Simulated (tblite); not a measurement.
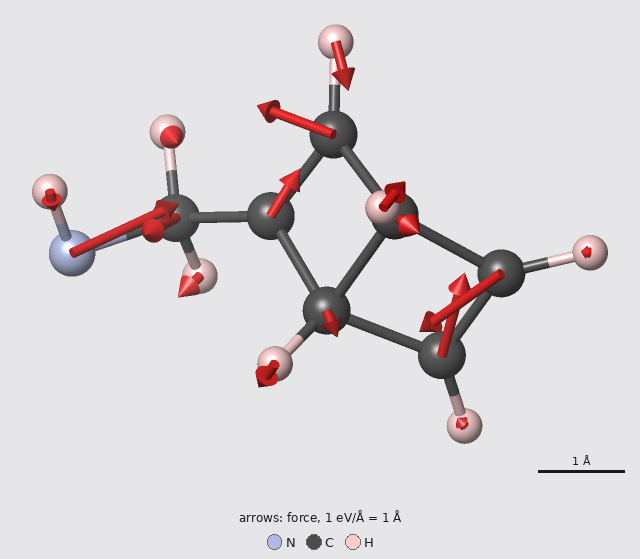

Starting geometry of C7H8N (multiplicity 2) with the computed forces as red arrows. Style: ball-and-stick. Shown at a tilt.

All numbers below come from tblite 0.8.0, GFN2-xTB geometry optimisation, gas phase. 

**What follows when this structure is relaxed?**

It isn't relaxed: the largest force vector, on the N atom, is 1.54 eV/Å. The final displacements follow the starting forces only in part (cosine between the two patterns 0.30). After 50 geometry steps the energy has fallen by 6.02 kcal/mol. The largest move after the best rigid fit is that of the N atom, 0.29 Å. Largest moves by element: N 0.29 Å, H 0.25 Å, C 0.10 Å. Among the contacts that change: C–N 1.450 → 1.400 Å, C–C 1.536 → 1.490 Å, C–C 1.352 → 1.330 Å, C–H 1.093 → 1.074 Å. Bond angles that change, for instance: N–C–C 107.6° → 116.8°, C–C–H 116.1° → 124.7°, C–C–H 116.4° → 124.1°. Among other motions, torsion angles change about C–N by about 40°.

Cost: the GFN2-xTB geometry optimisation behind this (16 atoms in its input) took 0.48 s of wall time on one thread of Intel Xeon Platinum 8259CL, with a peak memory of 0.18 GiB. The host was shared with other jobs, which can slow a run.
